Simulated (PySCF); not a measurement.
**C2H6O2Si2: density, localisation and related maps**

```yaml
atoms:
  - { symbol: C, position_ang: [2.2368, -1.2810, 1.3608] }
  - { symbol: C, position_ang: [1.5460, -0.3828, 0.9605] }
  - { symbol: Si, position_ang: [0.4672, 1.0002, 0.3513] }
  - { symbol: O, position_ang: [1.2762, 2.0179, -0.6151] }
  - { symbol: O, position_ang: [-0.7465, 0.3180, -0.4888] }
  - { symbol: Si, position_ang: [-2.0332, -0.6248, -0.7467] }
  - { symbol: H, position_ang: [2.8444, -2.0657, 1.7111] }
  - { symbol: H, position_ang: [-0.0539, 1.8495, 1.4060] }
  - { symbol: H, position_ang: [1.5663, 1.7639, -1.4874] }
  - { symbol: H, position_ang: [-3.1482, -0.0763, 0.0242] }
  - { symbol: H, position_ang: [-1.7041, -1.9817, -0.3126] }
  - { symbol: H, position_ang: [-2.2498, -0.5377, -2.1893] }
```

Geometry: GFN2-xTB.

Level of theory: PySCF 2.14.0, PBE0/pcSseg-1, SCF density, gas phase, non-relativistic.

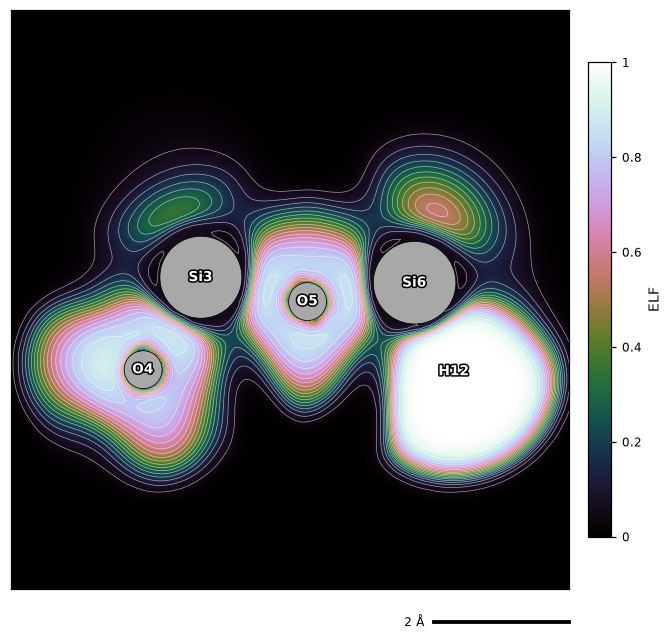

Figure 1. ELF on the plane of atoms O4, Si3 and O5. Grey discs cover the atomic cores.

> What do the fields say about this system?

- Atoms in the plane: Si, O and H.
- Si–O (1.62 Å): the ELF peaks at about 0.85 between the atoms: a polar covalent bond.
- Si–H (1.46 Å): the ELF climbs to about 1 towards the hydrogen, as it does in any bond to H.
- The ELF also peaks beside O4 and O5, away from the bonds: lone-pair regions.

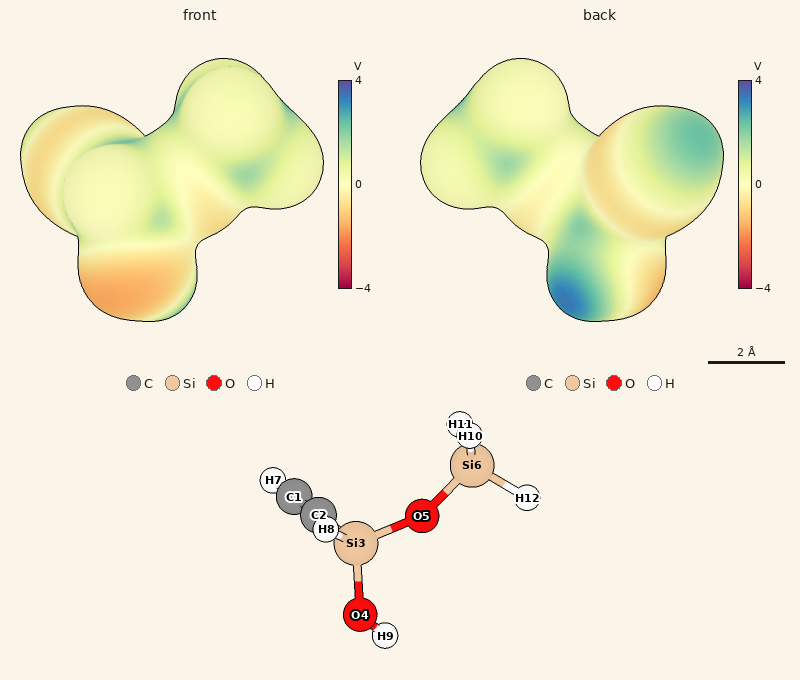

Figure 2. The electrostatic potential painted on the density surface at 0.004 e/bohr³, seen from the front and from behind; red is negative and blue positive. The bare structure is drawn below in the same view.

> Where is the surface potential most negative and most positive?

The most negative region (about −1.6 V) lies over O4, the most positive (about +3.2 V) over H9. O4 is a likely acceptor of a hydrogen bond.

> What dipole moment does the calculation give?

Its dipole moment is 1.68 D.

Cost: the PBE0/pcSseg-1 NMR shielding run behind this (12 atoms in its input) took 19 s on one thread of Arm Neoverse V1, with a peak memory of 0.84 GiB. The host was shared with other jobs.
